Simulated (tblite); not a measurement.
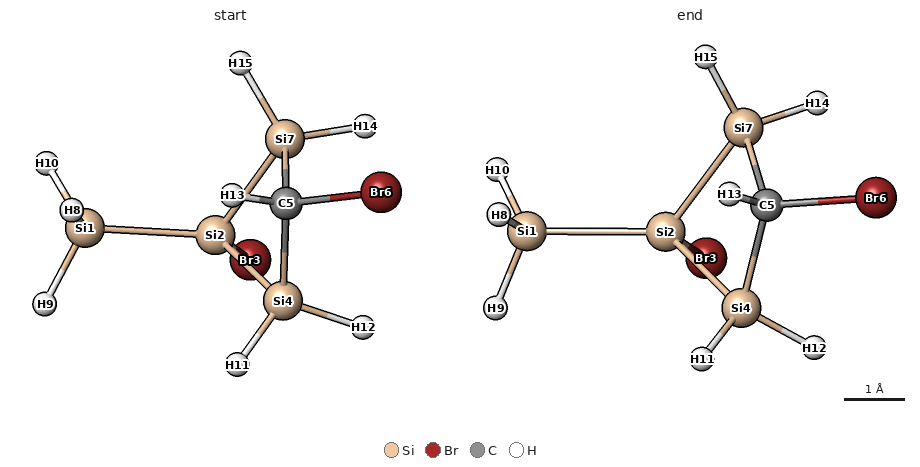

The structure of CH8Br2Si4 before (left) and after (right) a relaxation, at one scale.

Style: ball-and-stick. Shown at a tilt.

Computed with tblite, GFN2-xTB geometry optimisation, gas phase. 

**Summarise the run.**

The atom that moves furthest after the best rigid fit is Br6 (0.73 Å). Largest moves by element: Br 0.73 Å, H 0.68 Å, Si 0.43 Å, C 0.36 Å. Some distances before and after: Si4–Si7 2.774 → 3.093 Å, Si2–Si4 2.251 → 2.376 Å, Si2–Br3 2.194 → 2.305 Å, Si1–Si2 2.238 → 2.334 Å. Bond angles that change, for instance: Si4–C5–Si7 92.6° → 105.8°, Si1–Si2–Si7 112.4° → 124.3°, Si1–Si2–Br3 116.8° → 105.1°. Over 95 geometry steps the energy falls by 0.731 eV.

Time and hardware: the GFN2-xTB geometry optimisation behind this (15 atoms in its input) needed 1.1 s of wall time on one thread of Arm Neoverse V2, with a peak memory of 0.18 GiB. The host was shared, so the time is rough.
